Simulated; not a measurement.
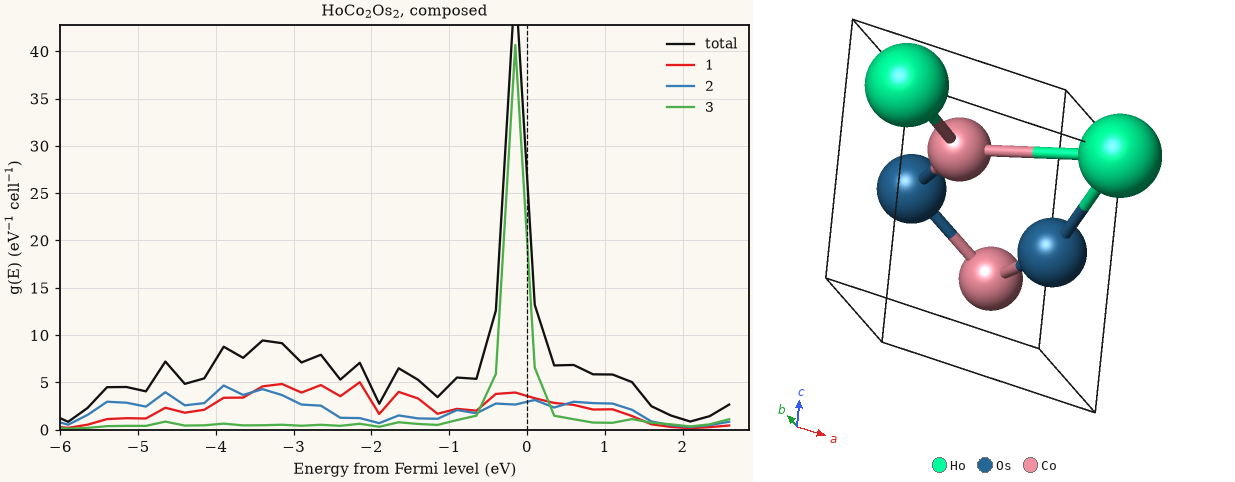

Density of states, beside the structure. Energies are counted from the Fermi level. The partial curves are projected on Löwdin-orthogonalised atomic shells.

System: HoCo2Os2, space group P1 (No. 1), 5 atoms in the cell, a cell with substituted atoms.

Level of theory: DFT with a composed functional (PBE-form (κ = 1.046, μ = 0.2002) exchange, PBEsol correlation), PAW plane waves, no spin polarisation, 5×5×4 k mesh, 420 eV cutoff, Fermi-Dirac smearing of 0.1 eV.

The numbered curves are projections. Which is which? The candidates: Co, Ho, Os.

Answer. 1 is Co; 2 is Os; 3 is Ho.

What is the density of states at the Fermi level?

Answer. It is a metal. The density of states at the Fermi level isn't well fixed here: it changes fast, and within 0.3 eV it runs from 8.1 to 48 per eV and cell.

The open f shell carries no moment in this run, so this isn't likely the ground state. The structure was built from a prototype or by substitution, so it need not be a known phase. The atoms aren't at rest in this cell (largest force 3.2 eV/Å), so the relaxed material can differ. The cell is at 13 GPa in this functional. Spin-orbit coupling is left out, which matters for Os and Ho.

Run time: the run behind this (5 atoms in its input) took 2.2 min on one thread (processor not recorded). The program was a development build.
